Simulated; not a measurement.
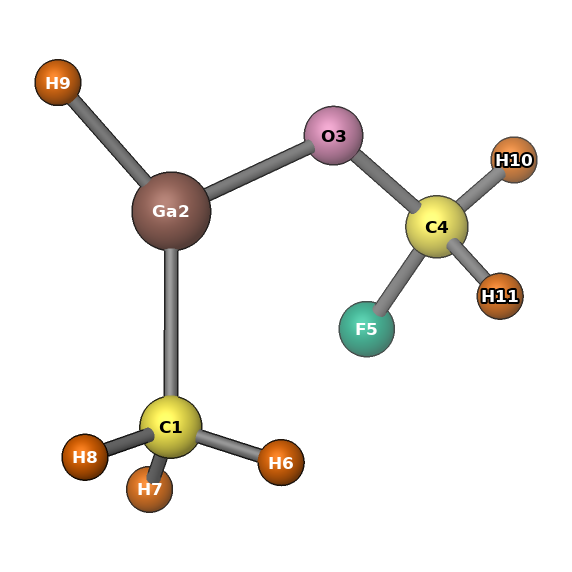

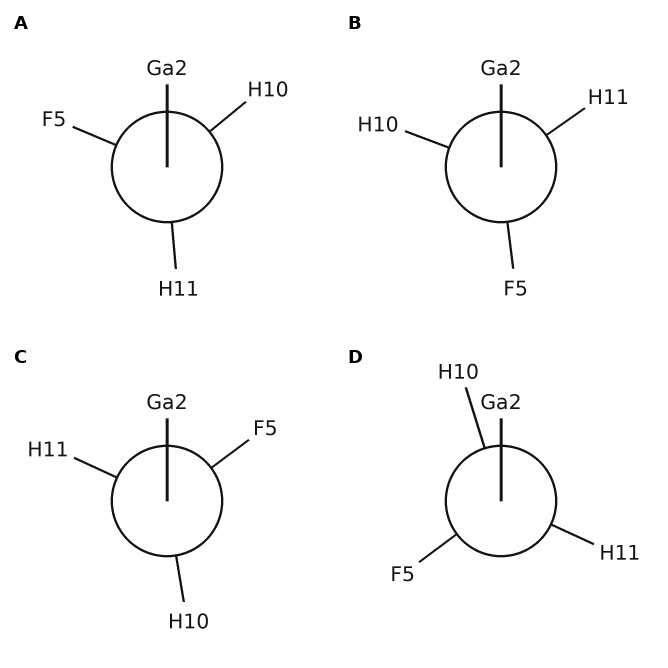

Depth is shown by fading: the farther an atom, the more it takes the colour of the background. Bonds that would overlap in a projection are set slightly apart. The geometry was computed by an optimisation with PBE0-D4/def2-TZVP. No frequency run is at hand to confirm it as a minimum.

Which Newman projection shows the view along O3–C4, with O3 in front?

C. The torsion angle Ga2–O3–C4–F5 is 53°, synclinal (gauche).

Timing: the PBE0-D4/def2-TZVP relaxation behind this (11 atoms in its input) took 87 s on 4 threads of Arm Neoverse V1. The host was shared, so the time is rough. The program was a development build.
